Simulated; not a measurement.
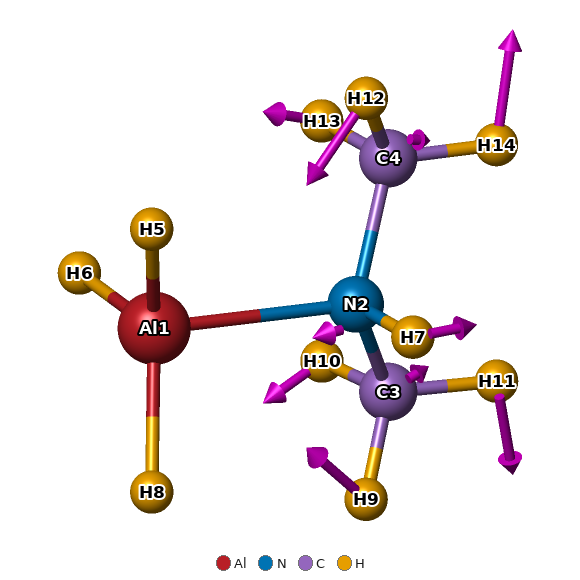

The arrows show one normal mode. Harmonic vibrations computed with RKS PBE0-D4/def2-TZVP at a stationary point of the same level.

At what wavenumber does it lie?

Answer. 1244 cm⁻¹; it is mode 18 of 36 counted from the lowest.

Timing: the PBE0-D4/def2-TZVP vibrational analysis behind this (14 atoms in its input) took 3.3 min of wall time on 4 threads of Arm Neoverse V1. The host was shared, so the time is rough. The program was a development build.
